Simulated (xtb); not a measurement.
## Frequency calculation of CH$_{5}$SSbSi

The run: frequency calculation of CH$_{5}$SSbSi, SMILES [SiH3][CH]1[S][SbH]1. Method and program: GFN-FF, ALPB solvent hexane (xtb 6.7.1).

The geometry was optimised with GFN-FF/ALPB(hexane).

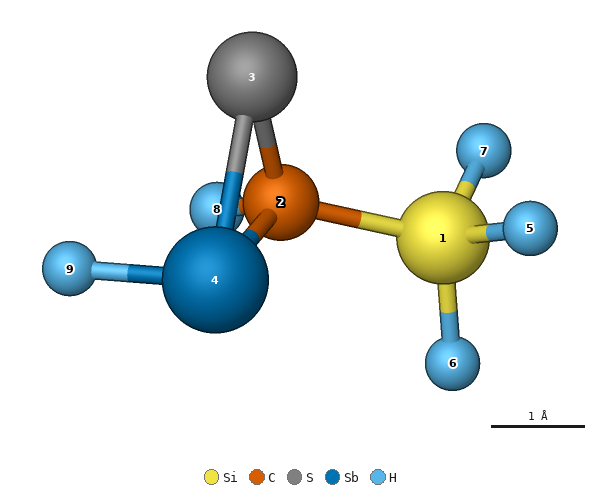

*The input geometry (ball-and-stick view, seen at a tilt; atoms are numbered from 1 in the order of the input). Sticks mark near contacts.*

The input (start.xyz):
```
9

Si    -0.87566900     1.04593400     0.35206900
C      0.03808400    -0.56191000    -0.03141000
S      1.08803600    -1.29946500     1.16668300
Sb     2.02900900    -0.47743700    -0.84320700
H      0.01654100     1.99850500     1.02191000
H     -1.37003600     1.68870700    -0.87262700
H     -2.01879500     0.81231400     1.24413900
H     -0.62845700    -1.26092800    -0.52664800
H      1.80968700    -1.99202000    -1.52800900
```

File .CHRG:
```
0
```

File .UHF:
```
0
```

Run on 1 thread of AMD EPYC (Zen 5), 176 GiB of memory available, shared host.

Command:
```bash
xtb start.xyz --hess --wbo --alpb hexane --gff | tee out.txt
```

Output:
```
* xtb version 6.7.1
   ID    Z sym.   atoms
    1   14 Si     1
    2    6 C      2
    3   16 S      3
    4   51 Sb     4
    5    1 H      5-9

           -------------------------------------------------
          |                Calculation Setup                |
           -------------------------------------------------

          program call               : xtb start.xyz --hess --wbo --alpb hexane --gff
          coordinate file            : start.xyz
          omp threads                :                     1

          charge from .CHRG file: 0

          ==================== Thresholds ====================
          CN  :   150.00000
          rep :   500.00000
          disp:  2500.00000
          HB1 :   250.00000
          HB2 :   450.00000

          Pauling EN used:
          Z : 1  EN :  2.20
          Z : 6  EN :  2.55
          Z :14  EN :  1.90
          Z :16  EN :  2.58
          Z :51  EN :  2.05
          electric field strengths (au): 0.000

           -------------------------------------------------
          |           Force Field Initialization            |
           -------------------------------------------------

          distances ...
          ----------------------------------------
          generating topology and atomic info file ...
          pair mat ...
          computing topology distances matrix with Floyd-Warshall algo ...
          making topology EEQ charges ...
          #fragments for EEQ constrain: 1
          ----------------------------------------
          generating topology and atomic info file ...
          pair mat ...
          computing topology distances matrix with Floyd-Warshall algo ...
          making topology EEQ charges ...
          #fragments for EEQ constrain: 1
          rings ...
          # BATM   34
          # H in HB   4

  atom   neighbors  erfCN metchar sp-hybrid imet pi  qest     coordinates
    1  Si      4    3.53   0.08         3    0    0   0.043   -1.654775    1.976529    0.665314
    2  C       4    3.47   0.00         3    0    0  -0.036    0.071968   -1.061856   -0.059356
    3  S       2    1.96   0.00         3    0    0  -0.130    2.056090   -2.455633    2.204711
    4  Sb      3    2.81   0.04         3    0    0   0.104    3.834271   -0.902225   -1.593430
    5  H       1    0.96   0.01         0    0    0   0.000    0.031258    3.776627    1.931130
    6  H       1    0.96   0.01         0    0    0   0.000   -2.588993    3.191194   -1.649026
    7  H       1    0.96   0.01         0    0    0   0.000   -3.814970    1.535051    2.351082
    8  H       1    0.97   0.00         0    0    0   0.025   -1.187612   -2.382809   -0.995220
    9  H       1    0.96   0.01         0    0    0  -0.007    3.419813   -3.764372   -2.887519

          #atoms :   9
          #bonds :   9
          #angl  :   16
          #tors  :   17
          #nmol  :   1
          #optfrag :   1
           -------------------------------------------------
          |                   G F N - F F                   |
          |          A general generic force-field          |
          |                  Version 1.0.3                  |
           -------------------------------------------------
      * Solvation model:               ALPB
        Solvent                        hexane
        Parameter file                 internal GFN-FF/ALPB
        Dielectric constant                1.8800E+00
        Reference state                gsolv [1 M gas/solution]
        Free energy shift                  4.1595E-03 Eh       2.6101E+00 kcal/mol
        Temperature                        2.9815E+02 K
        Density                            6.6000E-01 kg/L
        Solvent mass                       8.6180E+01 g/mol
        Interaction kernel             P16
        Born radius scaling (c1)           1.4775E+00
        Born radii integrator          GBOBC
        Born offset                        0.0000E+00 a0       0.0000E+00 AA
        H-bond correction              false
        Ion screening                  false
        Surface tension                    1.0000E-05 Eh       1.5569E+01 dyn/cm
        Grid points                               230 per atom
          Number of HB bonds (bound hydrogen)     30
          Number of HB bonds (unbound hydrogen)   18
          Number of XB bonds                      0

 E+G (total)                   0 d,  0 h,  0 min,  0.000 sec
 distance/D3 list               ...        0 min,  0.000 sec (  0.474%)
 non bonded repulsion           ...        0 min,  0.000 sec (  5.591%)
 dCN                            ...        0 min,  0.000 sec (  1.797%)
 EEQ energy and q               ...        0 min,  0.000 sec (  5.948%)
 D3                             ...        0 min,  0.000 sec (  5.873%)
 EEQ gradient                   ...        0 min,  0.000 sec ( 10.685%)
 bonds                          ...        0 min,  0.000 sec (  4.264%)
 bend and torsion               ...        0 min,  0.000 sec (  8.336%)
 bonded ATM                     ...        0 min,  0.000 sec (  3.258%)
 HB/XB (incl list setup)        ...        0 min,  0.000 sec (  9.530%)
 GBSA                           ...        0 min,  0.000 sec ( 49.001%)

         :::::::::::::::::::::::::::::::::::::::::::::::::::::
         ::                     SUMMARY                     ::
         :::::::::::::::::::::::::::::::::::::::::::::::::::::
         :: total energy              -0.923635787266 Eh    ::
         :: total w/o Gsolv           -0.917340328464 Eh    ::
         :: total w/o Gsasa/hb        -0.917571690980 Eh    ::
         :: gradient norm              0.000050719380 Eh/a0 ::
         ::.................................................::
         :: bond energy               -0.978739105801 Eh    ::
         :: angle energy               0.033561329735 Eh    ::
         :: torsion energy             0.001216140148 Eh    ::
         :: repulsion energy           0.038572979397 Eh    ::
         :: electrostat energy        -0.006048797894 Eh    ::
         :: dispersion energy         -0.005834596278 Eh    ::
         :: HB energy                  0.000000000000 Eh    ::
         :: XB energy                  0.000000000000 Eh    ::
         :: bonded atm energy         -0.000068277770 Eh    ::
         :: external energy            0.000000000000 Eh    ::
         :: -> Gsolv                  -0.006295458802 Eh    ::
         ::    -> Gborn               -0.000231362517 Eh    ::
         ::    -> Gsasa               -0.010223584989 Eh    ::
         ::    -> Ghb                  0.000000000000 Eh    ::
         ::    -> Gshift               0.004159488704 Eh    ::
         :: add. restraining           0.000000000000 Eh    ::
         :: total charge              -0.000000000000 e     ::
         :::::::::::::::::::::::::::::::::::::::::::::::::::::

           -------------------------------------------------
          |                Numerical Hessian                |
           -------------------------------------------------
step length          :   0.00500
SCC accuracy         :   0.30000
Hessian scale factor :   1.00000
frozen atoms in %    :   0.00000    0
RMS gradient         :   0.00005
estimated CPU  time      0.00 min

writing file <hessian>.

 projected vibrational frequencies (cm⁻¹)
eigval :       -0.00    -0.00     0.00     0.00     0.00     0.00
eigval :       38.86    86.55   171.90   313.40   340.23   355.78
eigval :      402.71   457.40   503.71   603.99   657.33   690.59
eigval :      699.48   758.62   809.38  1107.70  1716.55  2147.75
eigval :     2148.79  2157.10  3051.48
           -------------------------------------------------
          |                Property Printout                |
           -------------------------------------------------

molecular dipole:
                 x           y           z       tot (Debye)
 q only:       -0.000       0.350      -0.502       1.556
           -------------------------------------------------
          |               Frequency Printout                |
Refinement of some symmetry elements was terminated before convergence was reached.
Some symmetry elements may remain unidentified.
Molecule has no symmetry elements
It seems to be the C1 point group
           -------------------------------------------------
 projected vibrational frequencies (cm⁻¹)
eigval :       -0.00    -0.00     0.00     0.00     0.00     0.00
eigval :       38.86    86.55   171.90   313.40   340.23   355.78
eigval :      402.71   457.40   503.71   603.99   657.33   690.59
eigval :      699.48   758.62   809.38  1107.70  1716.55  2147.75
eigval :     2148.79  2157.10  3051.48
 reduced masses (amu)
   1: 53.05   2: 52.97   3: 98.89   4:107.79   5: 48.46   6: 24.91   7:  2.61   8: 43.95
   9: 22.62  10: 41.44  11:  9.57  12:  9.82  13:  6.67  14: 12.10  15:  9.19  16:  8.31
  17:  7.10  18:  1.26  19:  3.77  20:  5.37  21: 11.26  22:  5.58  23:  2.00  24:  2.43
  25:  2.41  26:  1.44  27:  1.88
 IR intensities (km·mol⁻¹)
   1:  0.36   2:  0.12   3:  0.01   4:  0.23   5:  0.12   6:  0.15   7:  0.01   8:  0.16
   9:  0.18  10:  0.07  11:  0.01  12:  0.06  13:  0.20  14:  0.07  15:  0.07  16:  0.32
  17:  0.13  18:  0.20  19:  0.01  20:  0.51  21:  0.14  22:  0.25  23:  1.08  24:  0.26
  25:  0.30  26:  0.65  27:  0.17
 Raman intensities (Ä⁴*amu⁻¹)
   1:  0.00   2:  0.00   3:  0.00   4:  0.00   5:  0.00   6:  0.00   7:  0.00   8:  0.00
   9:  0.00  10:  0.00  11:  0.00  12:  0.00  13:  0.00  14:  0.00  15:  0.00  16:  0.00
  17:  0.00  18:  0.00  19:  0.00  20:  0.00  21:  0.00  22:  0.00  23:  0.00  24:  0.00
  25:  0.00  26:  0.00  27:  0.00
 output can be read by thermo (or use thermo option).
 writing <g98.out> molden fake output.
 recommended (thermochemical) frequency scaling factor: 1.0
           -------------------------------------------------
          |             Thermodynamic Functions             |
           -------------------------------------------------

c1  symmetry found (for desy threshold:  0.10E+00) used in thermo

          ...................................................
          :                      SETUP                      :
          :.................................................:
          :  # frequencies                          21      :
          :  # imaginary freq.                       0      :
          :  linear?                             false      :
          :  only rotor calc.                    false      :
          :  symmetry                               c1      :
          :  rotational number                       1      :
          :  scaling factor                  1.0300000      :
          :  rotor cutoff                   50.0000000 cm⁻¹ :
          :  imag. cutoff                  -20.0000000 cm⁻¹ :
          :.................................................:

    mode    ω/cm⁻¹     T·S(HO)/kcal·mol⁻¹    T·S(FR)/kcal·mol⁻¹   T·S(vib)
   ------------------------------------------------------------------------
       1     40.03    -1.56760 ( 29.11%)    -1.12206 ( 70.89%)    -1.25177
       2     89.15    -1.09678 ( 91.00%)    -0.88505 (  9.00%)    -1.07772
       3    177.05    -0.70341 ( 99.37%)    -0.68188 (  0.63%)    -0.70328
   ------------------------------------------------------------------------

   temp. (K)  partition function   enthalpy   heat capacity  entropy
                                   cal/mol     cal/K/mol   cal/K/mol   J/K/mol
 298.15  VIB   91.0                 2960.624     18.749     17.771
         ROT  0.347E+06              888.752      2.981     28.335
         INT  0.316E+08             3849.376     21.730     46.106
         TR   0.272E+28             1481.254      4.968     41.750
         TOT                        5330.6300    26.6979    87.8552   367.5861

       T/K    H(0)-H(T)+PV         H(T)/Eh          T*S/Eh         G(T)/Eh
   ------------------------------------------------------------------------
    298.15    0.849490E-02    0.535932E-01    0.417428E-01    0.118504E-01
   ------------------------------------------------------------------------

         :::::::::::::::::::::::::::::::::::::::::::::::::::::
         ::                  THERMODYNAMIC                  ::
         :::::::::::::::::::::::::::::::::::::::::::::::::::::
         :: total free energy          -0.911785404079 Eh   ::
         ::.................................................::
         :: total energy               -0.923635786557 Eh   ::
         :: zero point energy           0.045098319324 Eh   ::
         :: G(RRHO) w/o ZPVE           -0.033247936846 Eh   ::
         :: G(RRHO) contrib.            0.011850382478 Eh   ::
         :::::::::::::::::::::::::::::::::::::::::::::::::::::

           -------------------------------------------------
          | TOTAL ENERGY               -0.923635786557 Eh   |
          | TOTAL ENTHALPY             -0.870042567526 Eh   |
          | TOTAL FREE ENERGY          -0.911785404079 Eh   |
          | GRADIENT NORM               0.000050723547 Eh/α |
           -------------------------------------------------
########################################################################
[WARNING] Runtime exception occurred
-1- gfnff_setup: Could not read topology file.
########################################################################

------------------------------------------------------------------------
------------------------------------------------------------------------
 total:
 *  cpu-time:     0 d,  0 h,  0 min,  0.008 sec
 * ratio c/w:     1.000 speedup
 SCF:
 *  cpu-time:     0 d,  0 h,  0 min,  0.000 sec
 * ratio c/w:     0.994 speedup
 analytical hessian:
 *  cpu-time:     0 d,  0 h,  0 min,  0.005 sec
 * ratio c/w:     1.000 speedup
```

File vibspectrum:
```
$vibrational spectrum
#  mode     symmetry     wave number   IR intensity    selection rules
#                         cm**(-1)      (km*mol⁻¹)        IR
     1                      -0.00         0.00000          -
     2                      -0.00         0.00000          -
     3                       0.00         0.00000          -
     4                       0.00         0.00000          -
     5                       0.00         0.00000          -
     6                       0.00         0.00000          -
     7        a             38.86         0.00808         NO
     8        a             86.55         0.15687         YES
     9        a            171.90         0.18047         YES
    10        a            313.40         0.06773         YES
    11        a            340.23         0.00893         NO
    12        a            355.78         0.05928         YES
    13        a            402.71         0.19921         YES
    14        a            457.40         0.06528         YES
    15        a            503.71         0.07362         YES
    16        a            603.99         0.32333         YES
    17        a            657.33         0.12689         YES
    18        a            690.59         0.20248         YES
    19        a            699.48         0.00864         NO
    20        a            758.62         0.50879         YES
    21        a            809.38         0.13786         YES
    22        a           1107.70         0.24910         YES
    23        a           1716.55         1.07823         YES
    24        a           2147.75         0.26449         YES
    25        a           2148.79         0.30321         YES
    26        a           2157.10         0.65215         YES
    27        a           3051.48         0.17090         YES
$end
```

Standard error:
```
normal termination of xtb
```

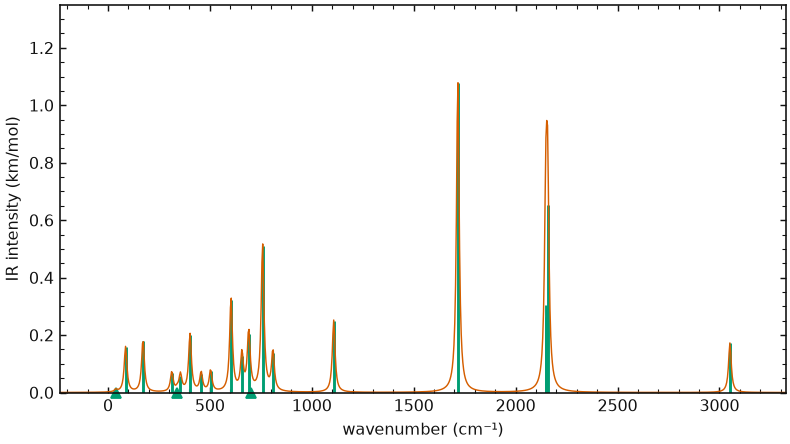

*Harmonic infrared spectrum, unscaled: sticks (degenerate modes added up, dark ones marked on the axis) with a Lorentzian envelope of 16 cm⁻¹ full width, scaled to the tallest stick.*

21 modes from 39 to 3051 cm⁻¹, none imaginary. The strongest line is at 1717 cm⁻¹ (1.1 km/mol).

Summary:

| quantity | value |
| --- | --- |
| outcome | converged |
| total energy | −0.923636 hartree |
| dispersion energy | −0.005835 hartree |
| solvation energy | −0.006295 hartree |
| zero-point energy | 0.045098 hartree |
| dipole moment | 1.56 D |
| wavenumbers, lowest and highest | 39 and 3051 cm⁻¹ |
| peak memory | 0.071 GiB |
